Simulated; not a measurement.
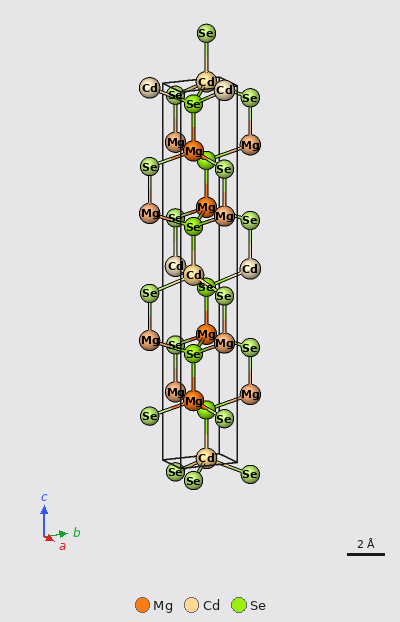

The structure as given in the input (ball-and-stick view of the cell of the calculation, seen slightly off an axis; neighbours outside the cell are drawn fainter). An atom can appear more than once, as a periodic image. Near neighbours in the periodic cell (some may lie outside the picture): Mg has 4 Se at 2.60 to 2.61 Å; Cd has 4 Se at 2.66 to 2.68 Å; Se has 4 Mg at 2.60 to 2.61 Å; Se has 1 Cd at 2.68 Å and 3 Mg at 2.61 Å; Se has 3 Cd at 2.66 Å and 1 Mg at 2.61 Å.

**Geometry relaxation, with input and output: Mg₂CdSe₃ (part 1 of 2)**

System: Mg₂CdSe₃ (12 atoms in the cell).
Method: DFT PBE, scalar-relativistic, plane waves, PAW, no spin polarisation.

The structure was made by a generator, so it may or may not be a known phase.

What the program printed:
```
Engine: dft, x86_64-unknown-linux-gnu
Pseudopotentials: kind: paw
Pseudopotential: Mg, paw, valence charge 10, recommended cutoff 420 eV (normal), Mg.paw
Pseudopotential: Cd, paw, valence charge 20, recommended cutoff 420 eV (normal), Cd.paw
Pseudopotential: Se, paw, valence charge 16, recommended cutoff 420 eV (normal), Se.paw
Functional definition: PBE
  parameter kappa = 0.804
  parameter beta = 0.06672455060314922
  exchange = pbe_x(kappa = kappa, mu = beta*pi^2/3)
  correlation = pbe_c(beta = beta)
Crystal: 12 atoms, lattice volume = 334.425 Å³
Basis set: ecut = 420 eV, 6495 PW (Γ), exchange–correlation on 60×60×288 points (8 copies of the dense FFT grid, shifted against one another)
Bands: 106, of which v1, the nominal top of the filled ones, is band 88 counted from 1 (87 counted from 0)
Symmetry: 12 space group operations
Space group: P63mc (ITA 186), of the structure as read, at distance tolerance 6.9e-5 Å
k-points: 14 of 72
Non-local potential: Mg, projectors of the file, l = 0: 3, l = 1: 2, l = 2: 1
Non-local potential: Cd, projectors of the file, l = 0: 3, l = 1: 2, l = 2: 2, l = 3: 1
Non-local potential: Se, projectors of the file, l = 0: 2, l = 1: 2, l = 2: 3, l = 3: 1
PAW form: soft (Blöchl's): semilocal exchange-correlation on the pseudo side does not see the compensation charge
PAW one-centre angular grid: Mg, 110 points (default); XC on 64 Gauss nodes
PAW one-centre angular grid: Cd, 590 points (default); XC on 64 Gauss nodes
PAW one-centre angular grid: Se, 590 points (default); XC on 64 Gauss nodes
Initial density: superposition of atomic densities (neutral atoms: chi_scale 0, normalization atom), corrected by the library's trained network
Initial wavefunctions: pseudopotential atomic-orbital guess
Functional: x = pbe(κ = 0.804, μ = 0.2195149727645171), c = pbe(β = 0.06672455060314922)
SCF iter   1: F=—  HF=-57031.149193 eV  |F-HF|=—  |Δ(HF+E_count)|=         —  Δρ=1.02e-3  dr2=2.53e-2  ethr=1.77e-3  ⟨swp⟩=4.9  Hψ=4369  notcnv=0  defer=217
preconditioner: auto → Resta (q_TF=auto, 2.451 Å⁻¹)  ε∞=3.5  [insulator: Δε(μ)=1.470 eV  Ē_g=10.649 eV  n_scr=82 (ndim 8)  ℏωp=16.7 eV  f_vac=0.162  ε∞_Penn≈3.5]
SCF iter   2: F=—  HF=-57031.146485 eV  |F-HF|=—  |Δ(HF+E_count)|=   2.71e-3  Δρ=4.70e-4  dr2=4.15e-3  ethr=1.44e-5  ⟨swp⟩=2.0  Hψ=2203  notcnv=0  defer=224
SCF iter   3: F=—  HF=-57031.145462 eV  |F-HF|=—  |Δ(HF+E_count)|=   1.02e-3  Δρ=2.19e-4  dr2=4.75e-4  ethr=2.36e-6  ⟨swp⟩=2.1  Hψ=1593  notcnv=0  defer=224
SCF iter   4: F=—  HF=-57031.145428 eV  |F-HF|=—  |Δ(HF+E_count)|=   3.37e-5  Δρ=1.05e-4  dr2=6.61e-5  ethr=2.70e-7  ⟨swp⟩=2.0  Hψ=2133  notcnv=0  defer=224
SCF iter   5: F=—  HF=-57031.145314 eV  |F-HF|=—  |Δ(HF+E_count)|=   1.14e-4  Δρ=3.51e-5  dr2=6.58e-6  ethr=3.75e-8  ⟨swp⟩=2.0  Hψ=2269  notcnv=0  defer=171
SCF iter   6: F=—  HF=-57031.145320 eV  |F-HF|=—  |Δ(HF+E_count)|=   5.24e-6  Δρ=1.28e-5  dr2=8.72e-7  ethr=3.74e-9  ⟨swp⟩=2.0  Hψ=2099  notcnv=0  defer=174
SCF iter   7: F=—  HF=-57031.145321 eV  |F-HF|=—  |Δ(HF+E_count)|=   1.10e-6  Δρ=4.88e-6  dr2=1.23e-7  ethr=4.95e-10  ⟨swp⟩=2.0  Hψ=2294  notcnv=0  defer=176
SCF iter   8: F=-57031.145321 eV  HF=-57031.145321 eV  |F-HF|=1.52e-8  |Δ(HF+E_count)|=   2.27e-7  Δρ=1.87e-6  dr2=1.63e-8  ethr=5.68e-11  ⟨swp⟩=15.6  Hψ=11762  notcnv=0
SCF 1 converged in 8 iterations: F = -57031.145321 eV  dr2 = 1.63e-8
  greatest PAW one-centre occupation: 1.000 electrons in one spin orbital (limit 2), on the Cd atom at site 5 (counted from 0), in its partial waves of l = 0
relax step   1: F+E_penalty+E_count = -57031.14532089 eV  Δ(F+E_penalty+E_count) = +0.000e0 eV  max|allowed force component| = 2.052e-3 eV/Å  Δτ_max = 0.0000 Å  P = -0.003 GPa  Ω = 334.425 Å³  (8 SCF iters, dr2 threshold 1.00e-7 eV, accepted)
Crystal: 12 atoms, lattice volume = 334.402 Å³
Initial density: handed on by an earlier stage of this run
Initial wavefunctions: those handed on with the density
iter 1 solved again at ethr=2.29e-9 eV; its pass at ethr=3.10e-3 eV (dr2=4.03e-6 eV) is discarded
SCF iter   1: F=—  HF=-57031.145244 eV  |F-HF|=—  |Δ(HF+E_count)|=         —  Δρ=3.57e-5  dr2=4.07e-6  ethr=2.29e-9  ⟨swp⟩=2.4  Hψ=4849  notcnv=0  defer=169
preconditioner: auto → Resta (q_TF=auto, 2.452 Å⁻¹)  ε∞=3.5  [insulator: Δε(μ)=1.548 eV  Ē_g=10.671 eV  n_scr=82 (ndim 8)  ℏωp=16.7 eV  f_vac=0.161  ε∞_Penn≈3.5]
SCF iter   2: F=—  HF=-57031.145324 eV  |F-HF|=—  |Δ(HF+E_count)|=   7.97e-5  Δρ=1.71e-5  dr2=5.17e-7  ethr=2.29e-9  ⟨swp⟩=2.0  Hψ=2519  notcnv=0  defer=169
SCF iter   3: F=—  HF=-57031.145324 eV  |F-HF|=—  |Δ(HF+E_count)|=   2.93e-8  Δρ=4.57e-6  dr2=4.33e-8  ethr=2.94e-10  ⟨swp⟩=2.0  Hψ=2323  notcnv=0  defer=169
SCF iter   4: F=—  HF=-57031.145324 eV  |F-HF|=—  |Δ(HF+E_count)|=   2.60e-8  Δρ=1.15e-6  dr2=4.51e-9  ethr=2.46e-11  ⟨swp⟩=2.0  Hψ=2379  notcnv=0  defer=169
SCF iter   5: F=—  HF=-57031.145324 eV  |F-HF|=—  |Δ(HF+E_count)|=   1.61e-9  Δρ=4.09e-7  dr2=6.88e-10  ethr=2.57e-12  ⟨swp⟩=2.0  Hψ=2463  notcnv=0  defer=169
SCF iter   6: F=-57031.145324 eV  HF=-57031.145324 eV  |F-HF|=8.73e-11  |Δ(HF+E_count)|=  2.55e-10  Δρ=1.17e-7  dr2=8.58e-11  ethr=1.00e-12  ⟨swp⟩=9.0  Hψ=8647  notcnv=0
SCF 2 converged in 6 iterations: F = -57031.145324 eV  dr2 = 8.58e-11
  greatest PAW one-centre occupation: 1.000 electrons in one spin orbital (limit 2), on the Cd atom at site 4 (counted from 0), in its partial waves of l = 0
relax step   2: F+E_penalty+E_count = -57031.14532405 eV  Δ(F+E_penalty+E_count) = -3.158e-6 eV  max|allowed force component| = 1.508e-3 eV/Å  Δτ_max = 0.0006 Å  P = -0.001 GPa  Ω = 334.402 Å³  energy of the carried Pulay correction = +2.231e-6 eV  (6 SCF iters, dr2 threshold 2.63e-10 eV, accepted)
Crystal: 12 atoms, lattice volume = 334.400 Å³
iter 1 solved again at ethr=3.27e-10 eV; its pass at ethr=3.10e-3 eV (dr2=5.75e-7 eV) is discarded
SCF iter   1: F=—  HF=-57031.145245 eV  |F-HF|=—  |Δ(HF+E_count)|=         —  Δρ=1.56e-5  dr2=5.82e-7  ethr=3.27e-10  ⟨swp⟩=2.0  Hψ=4774  notcnv=0  defer=85
SCF iter   2: F=—  HF=-57031.145325 eV  |F-HF|=—  |Δ(HF+E_count)|=   8.01e-5  Δρ=6.86e-6  dr2=1.01e-7  ethr=3.27e-10  ⟨swp⟩=2.0  Hψ=2519  notcnv=0  defer=85
SCF iter   3: F=—  HF=-57031.145325 eV  |F-HF|=—  |Δ(HF+E_count)|=   1.06e-8  Δρ=1.49e-6  dr2=7.86e-9  ethr=5.73e-11  ⟨swp⟩=2.0  Hψ=2379  notcnv=0  defer=85
SCF iter   4: F=—  HF=-57031.145325 eV  |F-HF|=—  |Δ(HF+E_count)|=   1.43e-9  Δρ=5.91e-7  dr2=1.04e-9  ethr=4.47e-12  ⟨swp⟩=2.0  Hψ=2379  notcnv=0  defer=85
SCF iter   5: F=—  HF=-57031.145325 eV  |F-HF|=—  |Δ(HF+E_count)|=  5.68e-10  Δρ=1.81e-7  dr2=1.61e-10  ethr=1.00e-12  ⟨swp⟩=8.4  Hψ=8340  notcnv=0
SCF iter   6: F=-57031.145325 eV  HF=-57031.145325 eV  |F-HF|=1.46e-11  |Δ(HF+E_count)|=  2.18e-11  Δρ=6.18e-8  dr2=2.85e-11  ethr=1.00e-12  ⟨swp⟩=5.4  Hψ=6354  notcnv=0
SCF 3 converged in 6 iterations: F = -57031.145325 eV  dr2 = 2.85e-11
relax step   3: F+E_penalty+E_count = -57031.14532496 eV  Δ(F+E_penalty+E_count) = -9.119e-7 eV  max|allowed force component| = 6.156e-5 eV/Å  Δτ_max = 0.0002 Å  P = -0.000 GPa  Ω = 334.400 Å³  energy of the carried Pulay correction = +2.414e-6 eV  (6 SCF iters, dr2 threshold 1.42e-10 eV, accepted)
Initial wavefunctions: pseudopotential atomic-orbital guess (no wavefunctions were taken with the density)
iter 1 solved again at ethr=4.46e-8 eV; its pass at ethr=3.10e-3 eV (dr2=7.86e-5 eV) is discarded
SCF iter   1: F=—  HF=-57031.145463 eV  |F-HF|=—  |Δ(HF+E_count)|=         —  Δρ=2.45e-6  dr2=2.07e-8  ethr=4.46e-8  ⟨swp⟩=3.6  Hψ=7912  notcnv=0  defer=224
preconditioner: auto → Resta (q_TF=auto, 2.452 Å⁻¹)  ε∞=3.5  [insulator: Δε(μ)=1.548 eV  Ē_g=10.678 eV  n_scr=82 (ndim 8)  ℏωp=16.7 eV  f_vac=0.161  ε∞_Penn≈3.5]
SCF iter   2: F=—  HF=-57031.145325 eV  |F-HF|=—  |Δ(HF+E_count)|=   1.38e-4  Δρ=1.20e-6  dr2=6.98e-9  ethr=1.18e-11  ⟨swp⟩=3.0  Hψ=3630  notcnv=0  defer=210
SCF iter   3: F=—  HF=-57031.145325 eV  |F-HF|=—  |Δ(HF+E_count)|=  7.28e-11  Δρ=7.92e-7  dr2=2.58e-9  ethr=3.97e-12  ⟨swp⟩=2.0  Hψ=1470  notcnv=0  defer=210
SCF iter   4: F=—  HF=-57031.145325 eV  |F-HF|=—  |Δ(HF+E_count)|=  2.98e-10  Δρ=5.36e-7  dr2=1.01e-9  ethr=1.47e-12  ⟨swp⟩=2.0  Hψ=1444  notcnv=0  defer=210
SCF iter   5: F=—  HF=-57031.145325 eV  |F-HF|=—  |Δ(HF+E_count)|=  1.67e-10  Δρ=3.83e-7  dr2=4.94e-10  ethr=1.00e-12  ⟨swp⟩=1.0  Hψ=1315  notcnv=0  defer=210
SCF iter   6: F=—  HF=-57031.145325 eV  |F-HF|=—  |Δ(HF+E_count)|=  1.16e-10  Δρ=2.74e-7  dr2=2.69e-10  ethr=1.00e-12  ⟨swp⟩=1.0  Hψ=1315  notcnv=0  defer=210
SCF iter   7: F=—  HF=-57031.145325 eV  |F-HF|=—  |Δ(HF+E_count)|=  7.28e-11  Δρ=1.15e-7  dr2=4.78e-11  ethr=1.00e-12  ⟨swp⟩=1.0  Hψ=1315  notcnv=0  defer=210
SCF iter   8: F=—  HF=-57031.145325 eV  |F-HF|=—  |Δ(HF+E_count)|=  2.18e-11  Δρ=8.52e-8  dr2=2.63e-11  ethr=1.00e-12  ⟨swp⟩=1.0  Hψ=1315  notcnv=0  defer=210
SCF iter   9: F=-57031.145325 eV  HF=-57031.145325 eV  |F-HF|=7.28e-12  |Δ(HF+E_count)|=  7.28e-12  Δρ=2.44e-8  dr2=2.04e-12  ethr=1.00e-12  ⟨swp⟩=11.6  Hψ=8926  notcnv=0
SCF 4 converged in 9 iterations: F = -57031.145325 eV  dr2 = 2.04e-12
relax step   4: F+E_penalty+E_count = -57031.14532496 eV  Δ(F+E_penalty+E_count) = -1.455e-11 eV  max|allowed force component| = 6.190e-5 eV/Å  Δτ_max = 0.0000 Å  P = -0.000 GPa  Ω = 334.400 Å³  stress off target by 4.13e-4 GPa  SCF on the basis re-selected at this cell (its energy is not comparable with the rows above)  (9 SCF iters)
```

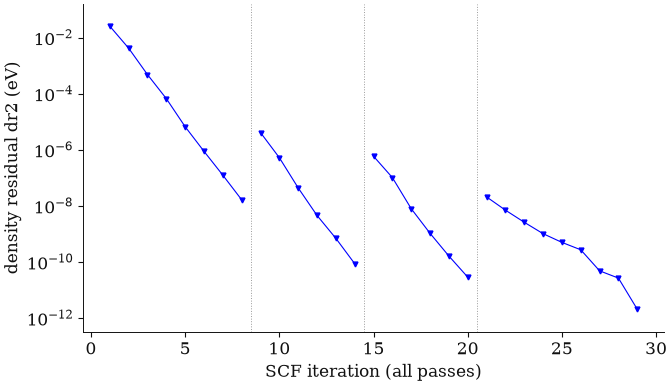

Convergence of the self-consistent field: density residual dr2 against the SCF iteration. The dotted lines part the SCF passes of the relaxation: geometry steps, rejected trials and re-solves on a re-selected basis. The passes take 8, 6, 6 and 9 iterations.

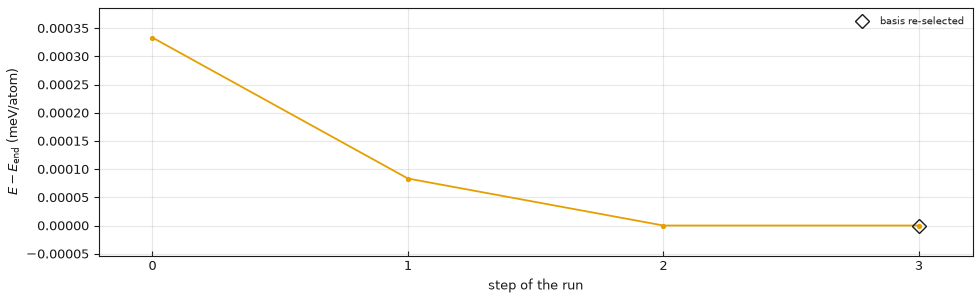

Progress of the relaxation, step by step (the first geometry is step 0 here and step 1 in the log). The energy falls by next to nothing (0.0 meV per atom) in 2 geometry steps. Largest force component: 0.0021 eV/Å at the start, under 0.0001 eV/Å at the end. Pressure: 0.00 GPa at the start and 0.00 GPa at the end. No atom moves by more than 0.005 Å. The lattice vectors keep their values. The space group stays P6_3mc (No. 186). A last SCF at the same geometry on a re-selected plane-wave basis shifts the energy by next to nothing (0.0 meV per atom). (Atoms are counted from 1 in the order of the input.)

```
basis re-selected at this cell: Δ(F+E_penalty+E_count) = -1.455e-11 eV, ΔP = -0.000 GPa vs the last step (what re-selecting the basis moved, of the pressure what is left beyond the Pulay correction that the steps carried, after the strain that the cell walked since its last selection, with what the two solves' SCF thresholds leave and, on support functions, any second-order correction that the steps lacked; it is no measure of the basis error at this ecutwfc). This SCF's stress stands 4.13e-4 GPa from its target on what of the cell is left free (relax.cell.stress_tol is 1.00e-2 GPa) and its largest allowed force component is 6.19e-5 eV/Å (relax.f_tol is 1.00e-3 eV/Å): within both
SCF converged after 9 iterations
Free energy (F): -57031.145325 eV
Harris-Foulkes:  -57031.145325 eV  (|F-HF|=7.28e-12)
Internal energy: -57031.145325 eV  (E = F + TS)
E sigma→0 (E₀):  -57031.145325 eV
Fermi energy:    5.174541 eV
--- Per-component energies (eV) ---
  E_band       = -4961.856244
  E_kinetic    = 2026.881284
  E_local      = -31647.966554  (includes V_loc(G=0)·N_el)
  E_nonlocal   = -3129.011963
  E_hartree    = 14424.862841
  E_xc         = -1096.510651
  E_vxc        = -1184.209415  (∫ρ·V_xc dr)
  E_paw        = -20803.480225  (= ΣΔE_a)
  E_vpaw       = 122.728243  (= ΣTr[D̂ρ^β])
  E_aug_tail   = -0.003546  (compensation charges beyond the density's cutoff)
  E_ewald      = -16805.916510
  E_smearing   = -0.000000  (= −TS)
  E_closure    = -0.000000  (closes the sum)
  Σ components = -57031.145325   (vs F -57031.145325, Δ=0.00e0)
--- Forces (eV/Å), atoms counted from 1 ---
  atom   1  Mg     0.00000000    -0.00000000    -0.00006109
  atom   2  Mg     0.00000000    -0.00000000    -0.00003028
  atom   3  Mg    -0.00000000     0.00000000    -0.00003028
  atom   4  Mg     0.00000000     0.00000000    -0.00006109
  atom   5  Cd     0.00000000    -0.00000000    -0.00001264
  atom   6  Cd     0.00000000     0.00000000    -0.00001264
  atom   7  Se    -0.00000000    -0.00000000     0.00005667
  atom   8  Se    -0.00000000    -0.00000000    -0.00000932
  atom   9  Se     0.00000000    -0.00000000     0.00006148
  atom  10  Se     0.00000000     0.00000000    -0.00000932
  atom  11  Se     0.00000000     0.00000000     0.00006148
  atom  12  Se     0.00000000     0.00000000     0.00005667
  max |Σ_I F_I| component: 9.64e-6 eV/Å
--- Stress (GPa, compression-positive) ---
       -0.000413      -0.000000      -0.000000
        0.000000      -0.000413      -0.000000
       -0.000000      -0.000000      -0.000091
  P = ⅓ Tr σ = -0.0003 GPa (-0.003 kbar)
--- Band table (eV; the first three rows and the last of 14) ---
  k-point 0: bands = ["-96.1554", "-96.1554", "-69.7902", "-69.7902", "-69.7847", "-69.7847", "-57.2254", "-57.2254", "-57.2254", "-57.2254", "-57.2232", "-57.2232", "-41.0534", "-41.0534", "-41.0534", "-41.0534", "-41.0320", "-41.0320", "-41.0320", "-41.0320", "-41.0276", "-41.0276", "-40.9652", "-40.9652", "-40.9541", "-40.9541", "-40.9541", "-40.9541", "-40.9285", "-40.9285", "-40.9285", "-40.9285", "-40.8184", "-40.8184", "-40.8184", "-40.8184", "-40.8141", "-40.8141", "-40.8120", "-40.8120", "-40.8120", "-40.8120", "-36.5477", "-36.5477", "-36.5428", "-36.5428", "-36.5428", "-36.5428", "-36.5414", "-36.5414", "-36.5377", "-36.5377", "-36.5377", "-36.5377", "-6.8837", "-6.8048", "-6.7448", "-6.6074", "-6.4292", "-6.3703", "-2.3541", "-2.3541", "-2.3541", "-2.3541", "-2.1685", "-2.1569", "-2.0749", "-2.0749", "-2.0749", "-2.0749", "1.4651", "1.8698", "2.3708", "3.4032", "3.9091", "4.2669", "4.2669", "4.3081", "4.3081", "4.4809", "4.4809", "4.5416", "4.5416", "4.9561", "5.1543", "5.1543", "5.1745", "5.1745", "6.7227", "7.5440", "8.2509", "8.3125", "8.5142", "8.6700", "11.0813", "11.4032", "11.4032", "11.4150", "11.4150", "11.5503", "11.5643", "11.5643", "11.5780", "11.8706", "11.8706", "12.0385"]
```

Cost: the PBE cell relaxation behind this (12 atoms in its input) needed 31 s (wall time) on 4 threads of Intel Xeon Gold 6455B (Sapphire Rapids), with a peak memory of 1.2 GiB. Command: `dft run input.yaml --threads 4 --pin off --max-ram 8192MiB --backend cpu --events-out ev --progress --plain --runs-dir out`. The host was shared, and the program was a development build.
